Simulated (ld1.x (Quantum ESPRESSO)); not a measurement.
**Pseudopotential generation for Sm: TM, PBEsol**

Do these settings give a usable potential? It is generated, then checked for transferability, scattering, ghosts and hardness.

Method: ld1.x (Quantum ESPRESSO) 7.5, PBEsol, scalar-relativistic.

## 1. Starting point

Typed settings, in words:

```json
{
  "element": "samarium (Sm, Z = 62)",
  "type": "norm-conserving Troullier–Martins (Kleinman–Bylander form)",
  "frozen core": "[Kr] 4d10",
  "valence charge": "16",
  "reference configuration": "4f6 5s2 5p6 5d0 6s0 6p0 (charge +2)",
  "partial waves": "5p (bound): rc 2.20 bohr; 5d (bound, empty): rc 2.65 bohr; 4f (bound): rc 0.90 bohr; 5s (bound): rc 2.20 bohr",
  "local potential": "the s channel",
  "core correction": "Bessel-smoothed model core inside 0.90 bohr"
}
```

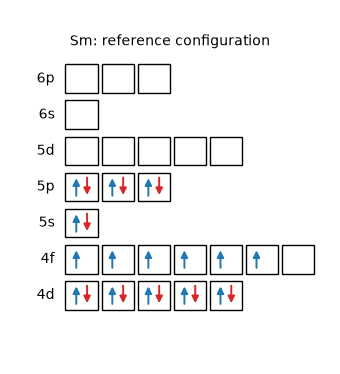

The outer shells as boxes. The arrows follow Hund's rule for the drawing; the calculation itself is spin-unpolarised.

An earlier all-electron run gives the scale for the radii.

All-electron outer shells of the reference configuration (PBEsol, scalar-relativistic, ld1.x):

```json
{"shell": "4p", "level (eV)": "-260.38", "outermost node (bohr)": "0.30", "outermost maximum (bohr)": "0.56"}
{"shell": "4d", "level (eV)": "-141.91", "outermost node (bohr)": "0.28", "outermost maximum (bohr)": "0.59"}
{"shell": "5s", "level (eV)": "-56.68", "outermost node (bohr)": "0.69", "outermost maximum (bohr)": "1.27"}
{"shell": "5p", "level (eV)": "-36.55", "outermost node (bohr)": "0.74", "outermost maximum (bohr)": "1.43"}
{"shell": "4f", "level (eV)": "-15.74", "outermost node (bohr)": "–", "outermost maximum (bohr)": "0.61"}
{"shell": "6s", "level (eV)": "-13.61", "outermost node (bohr)": "1.67", "outermost maximum (bohr)": "3.23"}
{"shell": "5d", "level (eV)": "-13.56", "outermost node (bohr)": "0.84", "outermost maximum (bohr)": "2.03"}
{"shell": "6p", "level (eV)": "-9.66", "outermost node (bohr)": "1.98", "outermost maximum (bohr)": "3.95"}
```

## 2. Generation

The input, Sm.in:

```
 &input
   title='Sm', zed=62., rel=1, dft='PBESOL', iswitch=3,
   config='[Xe] 4f6 5d0 6s0 6p0',
   nld=4, rlderiv=2.90, eminld=-6.0, emaxld=5.0, deld=0.02
 /
 &inputp
   pseudotype=2, tm=.true., lloc=0,
   nlcc=.true., new_core_ps=.true., rcore=0.90,
   file_pseudopw='Sm.UPF', file_wfcaegen='ae.wfc', file_wfcncgen='nc.wfc', file_beta='beta', file_chi='chi'
 /
4
5P  2  1   6.00   0.00  2.20  2.20  0.0
5D  3  2   0.00   0.00  2.65  2.65  0.0
4F  4  3   6.00   0.00  0.90  0.90  0.0
5S  1  0   2.00   0.00  2.20  2.20  0.0
 &test
   configts(1)='4f6 5s2 5p6 5d0 6s0 6p0'
 /
```

The run is started by

```
$ ld1.x < Sm.in > Sm.out
```

What the program wrote to Sm.out (without the banner and most projector matrices):

```text
     Program LD1 v.7.5
     --------------------------- All-electron run ----------------------------

     Sm
     scalar relativistic calculation

     atomic number is 62.00
     dft =PBESOL   lsd =0 sic =0 latt =0  beta=0.20 tr2=1.0E-14
     Exchange-correlation= PBESOL
                           (   1   4  10   8   0   0   0)
     mesh =1259 r(mesh) =  99.27220 a.u. xmin = -7.00 dx = 0.01250
     1 Ry =  13.60569312 eV, c = 137.03599908

     n l     nl                  e(Ry)          e(Ha)          e(eV)
     1 0     1S 1( 2.00)     -3430.4405     -1715.2202    -46673.5201
     2 0     2S 1( 2.00)      -561.4026      -280.7013     -7638.2719
     2 1     2P 1( 6.00)      -500.9453      -250.4727     -6815.7082
     3 0     3S 1( 2.00)      -123.7378       -61.8689     -1683.5390
     3 1     3P 1( 6.00)      -104.8416       -52.4208     -1426.4428
     4 0     4S 1( 2.00)       -25.3468       -12.6734      -344.8606
     4 1     4P 1( 6.00)       -19.1376        -9.5688      -260.3803
     3 2     3D 1(10.00)       -79.2525       -39.6262     -1078.2848
     5 0     5S 1( 2.00)        -4.1660        -2.0830       -56.6810
     5 1     5P 1( 6.00)        -2.6865        -1.3432       -36.5510
     4 2     4D 1(10.00)       -10.4300        -5.2150      -141.9071
     4 3     4F 1( 6.00)        -1.1566        -0.5783       -15.7368
     5 2     5D 1( 0.00)        -0.9966        -0.4983       -13.5596
     6 0     6S 1( 0.00)        -1.0003        -0.5001       -13.6093
     6 1     6P 1( 0.00)        -0.7098        -0.3549        -9.6568

     final scf error:  2.2E-15 reached in  32 iterations

     Etot =  -20845.827766 Ry,  -10422.913883 Ha, -283621.935478 eV

     Ekin =   22282.948769 Ry,   11141.474385 Ha,  303174.962828 eV
     Encl =  -50698.583241 Ry,  -25349.291621 Ha, -689789.365353 eV
     Eh   =    8032.372793 Ry,    4016.186397 Ha,  109285.999271 eV
     Exc  =    -462.566087 Ry,    -231.283043 Ha,   -6293.532223 eV

     normalization and overlap integrals

     s(1S/1S) =  1.000000  <r> =   0.0227  <r2> =    0.0007  r(max) =   0.0144
     s(2S/2S) =  1.000000  <r> =   0.0970  <r2> =    0.0111  r(max) =   0.0819
     s(2P/2P) =  1.000000  <r> =   0.0855  <r2> =    0.0089  r(max) =   0.0662
     s(3S/3S) =  1.000000  <r> =   0.2550  <r2> =    0.0743  r(max) =   0.2341
     s(3P/3P) =  1.000000  <r> =   0.2534  <r2> =    0.0744  r(max) =   0.2283
     s(4S/4S) =  1.000000  <r> =   0.5793  <r2> =    0.3788  r(max) =   0.5408
     s(4P/4P) =  1.000000  <r> =   0.6135  <r2> =    0.4281  r(max) =   0.5615
     s(3D/3D) =  1.000000  <r> =   0.2310  <r2> =    0.0628  r(max) =   0.1869
     s(5S/5S) =  1.000000  <r> =   1.4074  <r2> =    2.2278  r(max) =   1.2654
     s(5P/5P) =  1.000000  <r> =   1.6458  <r2> =    3.0706  r(max) =   1.4339
     s(4D/4D) =  1.000000  <r> =   0.6711  <r2> =    0.5229  r(max) =   0.5903
     s(4F/4F) =  1.000000  <r> =   0.9917  <r2> =    1.3307  r(max) =   0.6129
     s(5D/5D) =  1.000000  <r> =   2.5304  <r2> =    7.4651  r(max) =   2.0347
     s(6S/6S) =  1.000000  <r> =   3.5641  <r2> =   14.1923  r(max) =   3.2312
     s(6P/6P) =  1.000000  <r> =   4.3640  <r2> =   21.3090  r(max) =   3.9466

     ------------------------ End of All-electron run ------------------------

     --------------------- Generating NC pseudopotential ---------------------

      Generating local pot.: lloc=0, matching radius rcloc =   2.2000

      Computing core charge for nlcc:

       r > 0.90 : true rho core
      Core charge pseudized with two Bessel functions
      Integrated core pseudo-charge :  25.10

      Wfc   5P  rcut= 2.221  Using Troullier-Martins method

      Wfc   5D  rcut= 2.646  Using Troullier-Martins method

      Wfc   4F  rcut= 0.903  Using Troullier-Martins method

     ------------------- End of pseudopotential generation -------------------

     [... the all-electron block is printed once more ...]


     Computing logarithmic derivative in   2.90559

       Warning: n=4, l=3 expected 0 nodes, found 1
       Setting wfc to zero for this iteration
       (This warning will only be printed once per wavefunction)

     Computing logarithmic derivative in   2.90559
     Computing the partial wave expansion
       no projector for channel:   0
     R is outside the sphere for l=    1 j= 0.00
     R is outside the sphere for l=    2 j= 0.00
     R is outside the sphere for l=    3 j= 0.00

     ---------------------- Testing the pseudopotential ----------------------

     Sm
     scalar relativistic calculation

     atomic number is 62.00   valence charge is 16.00
     dft =PBESOL   lsd =0 sic =0 latt =0  beta=0.20 tr2=1.0E-14
     mesh =1259 r(mesh) =  99.27220 xmin = -7.00 dx = 0.01250

     n l     nl             e AE (Ry)        e PS (Ry)    De AE-PS (Ry)
     4 3     4F   1( 6.00)       -1.15663       -1.15639       -0.00024
     1 0     5S   1( 2.00)       -4.16597       -4.16597       -0.00000
     2 1     5P   1( 6.00)       -2.68645       -2.68646        0.00000
     3 2     5D   1( 0.00)       -0.99661       -0.99661        0.00000
     2 0     6S   1( 0.00)       -1.00026       -1.10943        0.10916  !
     3 1     6P   1( 0.00)       -0.70976       -0.70971       -0.00005

     eps = 1.8E-15  iter = 13

     Etot =  -20845.827766 Ry,  -10422.913883 Ha, -283621.935478 eV
     Etotps =  -247.679929 Ry,    -123.839965 Ha,   -3369.857108 eV

     Ekin =     192.049211 Ry,      96.024606 Ha,    2612.962632 eV
     Encl =    -307.476954 Ry,    -153.738477 Ha,   -4183.437082 eV
     Ehrt =     134.475272 Ry,      67.237636 Ha,    1829.629279 eV
     Ecxc =    -113.342348 Ry,     -56.671174 Ha,   -1542.101203 eV
     (Ecc =     -84.921822 Ry,     -42.460911 Ha,   -1155.420253 eV)
     Epseu=    -153.385110 Ry,     -76.692555 Ha,   -2086.910733 eV

     ---------------------- End of pseudopotential test ----------------------
```

Run time: 3.1 s. Hardware: 1 thread of Neoverse-V1, shared host. (Generation and the later configuration tests together.)

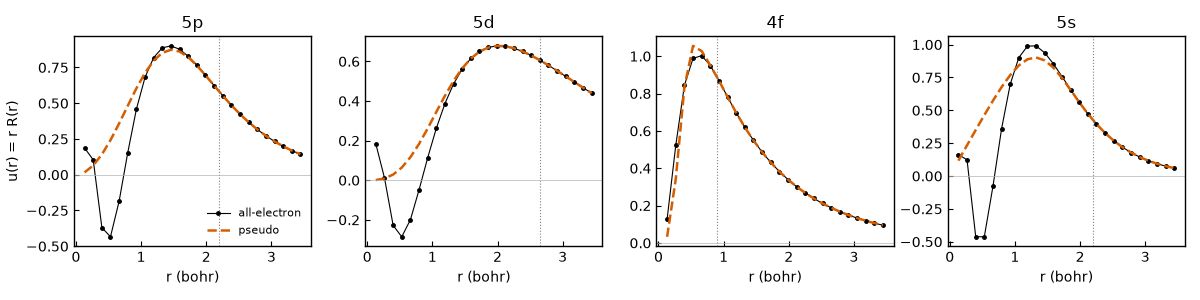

All-electron and pseudo partial waves (5p, 5d, 4f, 5s), with the matching radii dotted. The curves join 26 sampled radii, too few to resolve the innermost nodes.

## 3. Transferability test

The input, Sm.test.in:

```
 &input
   title='Sm', zed=62., rel=1, dft='PBESOL', iswitch=2,
   config='[Xe] 4f6 5d0 6s0 6p0'
 /
 &test
   file_pseudo='Sm.UPF', nconf=8,
   configts(1)='4f6 5s2 5p6 5d0 6s0 6p0',
   configts(2)='4f6 5s2 5p6 5d0 6s2 6p0',
   configts(3)='4f6 5s2 5p6 5d0 6s1 6p0',
   configts(4)='4f5 5s2 5p6 5d0 6s0 6p0',
   configts(5)='4f5 5s2 5p6 5d0 6s2 6p0',
   configts(6)='4f5 5s2 5p6 5d1 6s1 6p0',
   configts(7)='4f7 5s2 5p6 5d0 6s0 6p0',
   configts(8)='4f6 5s2 5p6 5d0 6s1 6p1'
 /
```

The run is started by

```
$ ld1.x < Sm.test.in > Sm.test.out
```

Sm.test.out, the pseudopotential blocks, each with the warnings that came before it:

```text
     Warning: n=4, l=3 expected 0 nodes, found 1
     ---------------------- Testing the pseudopotential ----------------------

     Sm
     scalar relativistic calculation

     atomic number is 62.00   valence charge is 16.00
     dft =PBESOL   lsd =0 sic =0 latt =0  beta=0.20 tr2=1.0E-14
     mesh =1259 r(mesh) =  99.27220 xmin = -7.00 dx = 0.01250

     n l     nl             e AE (Ry)        e PS (Ry)    De AE-PS (Ry)
     4 3     4F   1( 6.00)       -1.15663       -1.15639       -0.00024
     1 0     5S   1( 2.00)       -4.16597       -4.16597       -0.00000
     2 1     5P   1( 6.00)       -2.68645       -2.68646        0.00000
     3 2     5D   1( 0.00)       -0.99661       -0.99661        0.00000
     2 0     6S   1( 0.00)       -1.00026       -1.10943        0.10916  !
     3 1     6P   1( 0.00)       -0.70976       -0.70971       -0.00005

     eps = 1.6E-15  iter = 13

     Etot =  -20845.827766 Ry,  -10422.913883 Ha, -283621.935472 eV
     Etotps =  -247.679929 Ry,    -123.839964 Ha,   -3369.857107 eV

     Ekin =     192.049211 Ry,      96.024606 Ha,    2612.962633 eV
     Encl =    -307.476954 Ry,    -153.738477 Ha,   -4183.437082 eV
     Ehrt =     134.475272 Ry,      67.237636 Ha,    1829.629279 eV
     Ecxc =    -113.342348 Ry,     -56.671174 Ha,   -1542.101203 eV
     (Ecc =     -84.921822 Ry,     -42.460911 Ha,   -1155.420253 eV)
     Epseu=    -153.385110 Ry,     -76.692555 Ha,   -2086.910734 eV

     ---------------------- End of pseudopotential test ----------------------

     BEWARE! Errors in PS-KS equations
     Warning: n=1, l=0 expected 0 nodes, found 1
     Warning: n=2, l=0 expected 1 nodes, found 0
     Warning: n=2, l=1 expected 0 nodes, found 1
     ---------------------- Testing the pseudopotential ----------------------

     Sm
     [...]
     n l     nl             e AE (Ry)        e PS (Ry)    De AE-PS (Ry)
     4 3     4F   1( 6.00)       -0.18435       -0.05531       -0.12905  !
     1 0     5S   1( 2.00)       -3.18243       -0.00000       -3.18243  !
     2 1     5P   1( 6.00)       -1.70850       -0.52467       -1.18383  !
     3 2     5D   1( 0.00)       -0.12488       -0.12488        0.00000
     2 0     6S   1( 2.00)       -0.26463       -0.43818        0.17355  !
     3 1     6P   1( 0.00)       -0.08758       -0.08758        0.00000

     eps = 4.6E-15  iter = 41

     Etot =  -20847.073605 Ry,  -10423.536802 Ha, -283638.885978 eV
     Etotps =   -95.082279 Ry,     -47.541140 Ha,   -1293.660311 eV
     dEtot_ae =      -1.245839 Ry
     dEtot_ps =     152.597650 Ry,   Delta E=    -153.843489 Ry

     [...]
     ---------------------- End of pseudopotential test ----------------------

     ---------------------- Testing the pseudopotential ----------------------

     Sm
     [...]
     n l     nl             e AE (Ry)        e PS (Ry)    De AE-PS (Ry)
     4 3     4F   1( 6.00)       -0.63325       -0.57158       -0.06166  !
     1 0     5S   1( 2.00)       -3.63642       -3.58250       -0.05392  !
     2 1     5P   1( 6.00)       -2.16131       -2.11237       -0.04894  !
     3 2     5D   1( 0.00)       -0.53032       -0.49726       -0.03306  !
     2 0     6S   1( 1.00)       -0.61850       -0.66869        0.05019  !
     3 1     6P   1( 0.00)       -0.38770       -0.36579       -0.02191  !

     eps = 1.9E-15  iter = 16

     Etot =  -20846.635297 Ry,  -10423.317649 Ha, -283632.922500 eV
     Etotps =  -248.564658 Ry,    -124.282329 Ha,   -3381.894464 eV
     dEtot_ae =      -0.807532 Ry
     dEtot_ps =      -0.884729 Ry,   Delta E=       0.077198 Ry

     [...]
     ---------------------- End of pseudopotential test ----------------------

     ---------------------- Testing the pseudopotential ----------------------

     Sm
     [...]
     n l     nl             e AE (Ry)        e PS (Ry)    De AE-PS (Ry)
     4 3     4F   1( 5.00)       -2.38652       -2.39981        0.01329  !
     1 0     5S   1( 2.00)       -5.22810       -5.24397        0.01587  !
     2 1     5P   1( 6.00)       -3.67708       -3.67002       -0.00706  !
     3 2     5D   1( 0.00)       -1.79381       -1.78334       -0.01048  !
     2 0     6S   1( 0.00)       -1.59950       -1.81820        0.21869  !
     3 1     6P   1( 0.00)       -1.22444       -1.22301       -0.00143

     eps = 5.0E-15  iter = 16

     Etot =  -20844.072443 Ry,  -10422.036221 Ha, -283598.053092 eV
     Etotps =  -245.922209 Ry,    -122.961104 Ha,   -3345.942103 eV
     dEtot_ae =       1.755323 Ry
     dEtot_ps =       1.757720 Ry,   Delta E=      -0.002398 Ry

     [...]
     ---------------------- End of pseudopotential test ----------------------

     ---------------------- Testing the pseudopotential ----------------------

     Sm
     [...]
     n l     nl             e AE (Ry)        e PS (Ry)    De AE-PS (Ry)
     4 3     4F   1( 5.00)       -1.21578       -1.03750       -0.17828  !
     1 0     5S   1( 2.00)       -4.06239       -3.92244       -0.13995  !
     2 1     5P   1( 6.00)       -2.52500       -2.38383       -0.14117  !
     3 2     5D   1( 0.00)       -0.73775       -0.64030       -0.09745  !
     2 0     6S   1( 2.00)       -0.73409       -0.79140        0.05731  !
     3 1     6P   1( 0.00)       -0.46342       -0.41473       -0.04869  !

     eps = 6.3E-15  iter = 16

     Etot =  -20846.396084 Ry,  -10423.198042 Ha, -283629.667842 eV
     Etotps =  -248.496252 Ry,    -124.248126 Ha,   -3380.963744 eV
     dEtot_ae =      -0.568319 Ry
     dEtot_ps =      -0.816323 Ry,   Delta E=       0.248004 Ry

     [...]
     ---------------------- End of pseudopotential test ----------------------

     ---------------------- Testing the pseudopotential ----------------------

     Sm
     [...]
     n l     nl             e AE (Ry)        e PS (Ry)    De AE-PS (Ry)
     4 3     4F   1( 5.00)       -1.04508       -0.97774       -0.06734  !
     1 0     5S   1( 2.00)       -3.89305       -3.83925       -0.05379  !
     2 1     5P   1( 6.00)       -2.36811       -2.29900       -0.06911  !
     3 2     5D   1( 1.00)       -0.62745       -0.57748       -0.04997  !
     2 0     6S   1( 1.00)       -0.66451       -0.74651        0.08200  !
     3 1     6P   1( 0.00)       -0.41343       -0.38812       -0.02531  !

     eps = 1.9E-15  iter = 17

     Etot =  -20846.378818 Ry,  -10423.189409 Ha, -283629.432920 eV
     Etotps =  -248.335947 Ry,    -124.167974 Ha,   -3378.782687 eV
     dEtot_ae =      -0.551052 Ry
     dEtot_ps =      -0.656018 Ry,   Delta E=       0.104966 Ry

     [...]
     ---------------------- End of pseudopotential test ----------------------

     ---------------------- Testing the pseudopotential ----------------------

     Sm
     [...]
     n l     nl             e AE (Ry)        e PS (Ry)    De AE-PS (Ry)
     4 3     4F   1( 7.00)       -0.23899       -0.24085        0.00186
     1 0     5S   1( 2.00)       -3.31612       -3.31708        0.00096
     2 1     5P   1( 6.00)       -1.88373       -1.89151        0.00778  !
     3 2     5D   1( 0.00)       -0.37440       -0.37864        0.00424
     2 0     6S   1( 0.00)       -0.51385       -0.56769        0.05384  !
     3 1     6P   1( 0.00)       -0.31435       -0.31583        0.00148

     eps = 6.0E-15  iter = 21

     Etot =  -20846.489535 Ry,  -10423.244767 Ha, -283630.939302 eV
     Etotps =  -248.339793 Ry,    -124.169896 Ha,   -3378.835010 eV
     dEtot_ae =      -0.661769 Ry
     dEtot_ps =      -0.659864 Ry,   Delta E=      -0.001906 Ry

     [...]
     ---------------------- End of pseudopotential test ----------------------

     BEWARE! Errors in PS-KS equations
     ---------------------- Testing the pseudopotential ----------------------

     Sm
     [...]
     n l     nl             e AE (Ry)        e PS (Ry)    De AE-PS (Ry)
     4 3     4F   1( 6.00)       -0.27827       -0.08348       -0.19479  !
     1 0     5S   1( 2.00)       -3.28015       -0.00000       -3.28015  !
     2 1     5P   1( 6.00)       -1.80506       -0.55464       -1.25042  !
     3 2     5D   1( 0.00)       -0.19537       -0.19537        0.00000
     2 0     6S   1( 1.00)       -0.31609       -0.50215        0.18606  !
     3 1     6P   1( 1.00)       -0.13109       -0.12786       -0.00323

     eps = 9.8E-15  iter = 46

     Etot =  -20846.892652 Ry,  -10423.446326 Ha, -283636.423994 eV
     Etotps =   -95.184819 Ry,     -47.592409 Ha,   -1295.055431 eV
     dEtot_ae =      -1.064887 Ry
     dEtot_ps =     152.495110 Ry,   Delta E=    -153.559997 Ry

     [...]
     ---------------------- End of pseudopotential test ----------------------
```

2 tests gave no usable energy difference (4f6 5s2 5p6 5d0 6s2 6p0; 4f6 5s2 5p6 5d0 6s1 6p1).

Excitation and ionisation energies from 4f6 5s2 5p6 5d0 6s0 6p0, with the error of the potential.

| valence configuration | charge | ΔE all-electron (eV) | error AE − PS (meV) |
| --- | --- | --- | --- |
| 4f6 5s2 5p6 5d0 6s1 6p0 | +1 | -10.987 | +1050 |
| 4f5 5s2 5p6 5d0 6s0 6p0 | +3 | 23.882 | -33 |
| 4f5 5s2 5p6 5d0 6s2 6p0 | +1 | -7.732 | +3374 |
| 4f5 5s2 5p6 5d1 6s1 6p0 | +1 | -7.497 | +1428 |
| 4f7 5s2 5p6 5d0 6s0 6p0 | +1 | -9.004 | -26 |

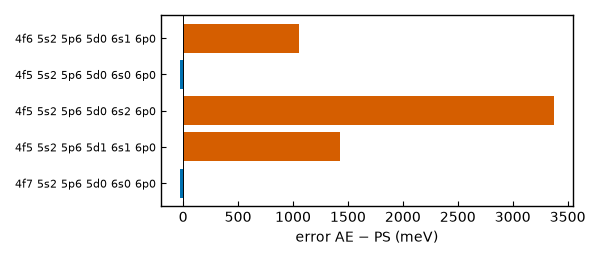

Error of the potential in each test configuration.

## 4. Does it scatter like the atom?

Taken from the files of the generation run. The phase is arctan(r·u′/u) with u = r·R, unwrapped, with energies in Ry. A pole is an energy at which the radial function vanishes at the test radius. The pseudo phase is shifted by a multiple of π to meet the all-electron one at the reference energy. Levels narrower than the energy grid can be missing from the poles. The last column is the largest difference on the grid between −1 and +1 Ry.

| channel | radius (bohr) | reference (Ry) | poles AE | poles PS | window around the reference with phases within 0.05 rad (Ry) | largest difference near zero (rad) |
| --- | --- | --- | --- | --- | --- | --- |
| s | 2.91 | -4.17 | -4.09, 1.95 | -4.09, 0.60 | below -2.0 | 0.986 |
| p | 2.91 | -2.69 | -2.48, 3.29 | -2.48, 3.34 | the whole range | 0.011 |
| d | 2.91 | -1.00 | -0.19 | -0.19 | below 1.9 | 0.004 |
| f | 2.91 | -1.16 | -1.11, 2.63 | -1.11, 2.61 | below 0.1 | 0.172 |

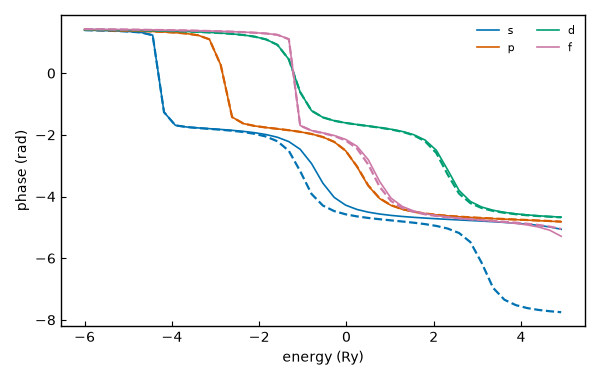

Phases by channel: all-electron solid, pseudo dashed.

## 5. Cutoff and ghost test in a Bessel basis

This step uses the generator's waves and projectors in a separate script. Basis: spherical Bessel functions vanishing at 20 bohr, q² up to the cutoff; potential fixed at the reference.

All-electron valence levels (Ry): 5p -2.6864, 6p -0.7098, 5d -0.9966, 4f -1.1566, 5s -4.1660, 6s -1.0003. The lowest levels of each channel (Ry) by cutoff; the last column sums, over occupied levels, occupation times the distance from the level at 400 Ry. A positive value at high cutoff is not a bound level.

```csv
cutoff (Ry),p #1,p #2,d #1,f #1,s #1,s #2,Σ f·Δε (mRy)
8,-2.6433,-0.6982,-0.9518,-0.3000,-4.1071,-1.1004,5514.7
15,-2.6806,-0.7072,-0.9947,-0.3042,-4.1554,-1.1041,5168.4
25,-2.6860,-0.7094,-0.9966,-0.3046,-4.1634,-1.1089,5118.0
40,-2.6864,-0.7096,-0.9966,-0.3047,-4.1659,-1.1093,5110.0
55,-2.6865,-0.7097,-0.9966,-0.3050,-4.1660,-1.1094,5107.0
90,-2.6865,-0.7097,-0.9966,-0.3068,-4.1660,-1.1094,5096.5
120,-2.6865,-0.7097,-0.9966,-0.3115,-4.1660,-1.1094,5068.0
180,-2.6865,-0.7097,-0.9966,-0.5182,-4.1660,-1.1094,3828.1
260,-2.6865,-0.7097,-0.9966,-1.1002,-4.1660,-1.1094,335.8
400,-2.6865,-0.7097,-0.9966,-1.1562,-4.1660,-1.1094,0.0
```

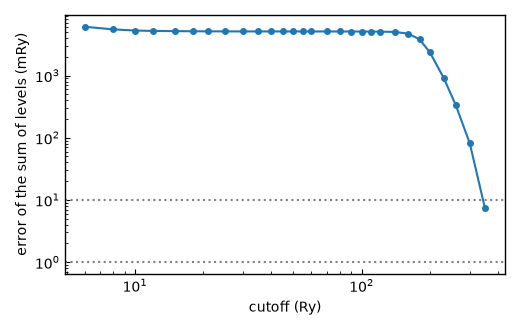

Occupation-weighted error of the valence levels against the cutoff; the dotted lines mark 10 and 1 mRy.

The sum stays within 10 mRy only somewhere over 300 Ry and within 1 mRy only somewhere over 300 Ry. The sum leaves out empty levels, which can need more. Ghost test: no level below the all-electron spectrum of its channel (p, d, f, s tested).

## 6. What came out

```
                                                quantity                                                      value
               cutoffs for 10 and 1 mRy, occupied levels                                over 300 Ry and over 300 Ry
                                            bound ghosts                                                 none found
                            largest test error (AE − PS)  +3374 meV, for 4f5 5s2 5p6 5d0 6s2 6p0 (2 tests unsolved)
largest phase difference near zero energy, channels read                                                  0.986 rad
```

What this shows: By total energies transferability is poor: the largest error is 3374 meV on 7.7 eV, for 4f5 5s2 5p6 5d0 6s2 6p0. Of the tests 2 gave no usable energy difference, which is a warning in itself. The potential is very hard: the looser tolerance needs over 300 Ry. The slowest occupied level is 4f: taken alone it needs over 300 Ry to come within 1 mRy, against 35 Ry for 5s. It is free of bound ghosts as far as tested. Of the channels read, s scatters worst near zero energy, by up to 0.99 rad. In the s channel the atom's pole at 1.95 Ry sits lower, at 0.60 Ry, in the pseudo curve. All of this concerns the isolated atom, not yet a solid.
